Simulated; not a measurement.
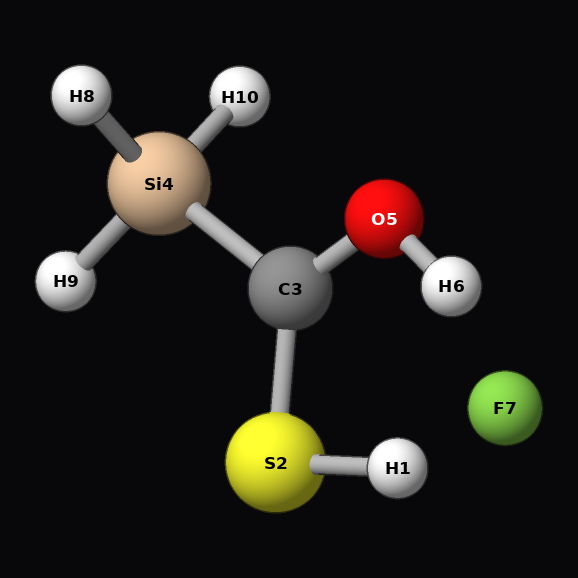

The questions are on Mulliken charges. Geometry: start. Method: RKS PBE0-D4/def2-SVP.

Which atom carries the highest charge (most positive or least negative)?

Si4 (0.44 e).

And the lowest?

F7 (−0.50 e).

List the Mulliken charges.

| atom | value (e) |
| --- | --- |
| H1 | 0.25 |
| S2 | −0.07 |
| C3 | −0.11 |
| Si4 | 0.44 |
| O5 | −0.18 |
| H6 | 0.27 |
| F7 | −0.50 |
| H8 | −0.03 |
| H9 | −0.04 |
| H10 | −0.03 |

Mulliken values depend strongly on the basis set and can even reverse the polarity of a bond.

Cost: the PBE0-D4/def2-SVP run behind this (10 atoms in its input) took 57 s of wall time on 4 threads of Arm Neoverse V1. The host was shared, and the program was a development build.
